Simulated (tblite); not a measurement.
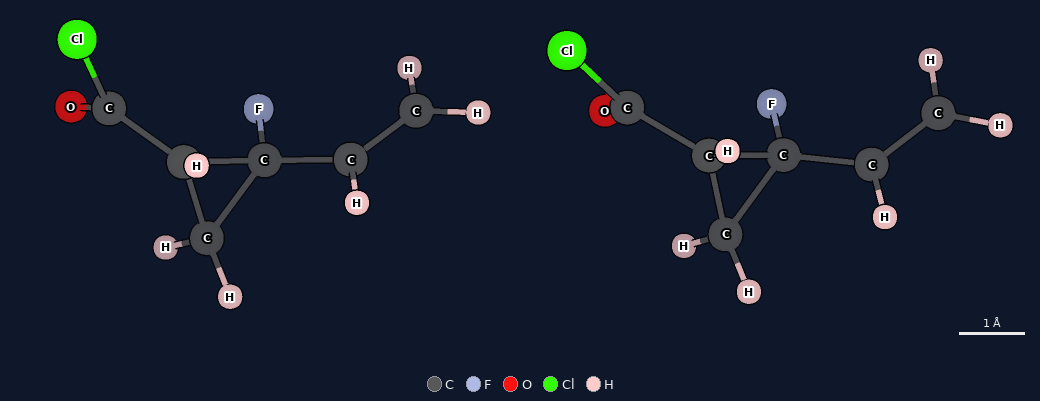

Two geometries of C6H6ClFO, drawn at one scale. One is the start of a relaxation, the other its converged end. Style: ball-and-stick. Shown face on.

These are results of GFN2-xTB geometry optimisation, gas phase (tblite 0.8.0), not measurements. 

### Which one is relaxed?

The left one is the relaxed one. The atom that moves furthest after the best rigid fit is the Cl atom (0.50 Å). By element the largest moves are Cl 0.50 Å, H 0.35 Å, O 0.24 Å, F 0.15 Å, C 0.14 Å. Some distances before and after: C–O 1.229 → 1.185 Å, C–H 1.122 → 1.080 Å, C–F 1.399 → 1.359 Å, C–C 1.503 → 1.465 Å. Among the angles between lasting bonds that change: C–C–O 116.8° → 128.9°, C–C–Cl 121.2° → 110.9°, C–C–C 114.8° → 122.3°. After 58 geometry steps the energy has fallen by 12.2 kcal/mol.

Run time: the GFN2-xTB geometry optimisation behind this (15 atoms in its input) took 0.34 s of wall time on one thread of Arm Neoverse V2, with a peak memory of 0.18 GiB. The host was shared with other jobs.
